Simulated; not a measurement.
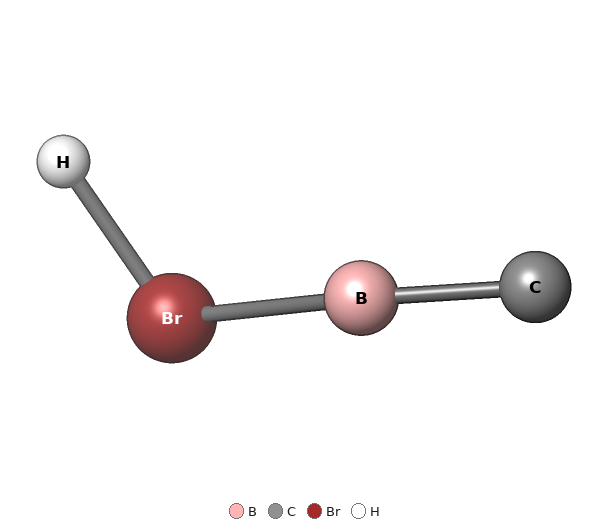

Source: calculation with the program.

The picture shows a molecular structure as a ball-and-stick model. Every bond is drawn as one stick, whatever its order.

State: neutral, doublet.

> Count the atoms of each element.

CHBBr, 4 atoms: 1 carbon, 1 hydrogen, 1 boron and 1 bromine.

> How many bonds of each kind are drawn?

1 C–B, 1 B–Br, 1 Br–H. Sticks follow a distance rule.

The PBE0-D4/def2-TZVP run behind this (4 atoms in its input) needed 33 s (wall time) on 2 threads of Arm Neoverse V2. The host was shared with other jobs. The program was a development build.
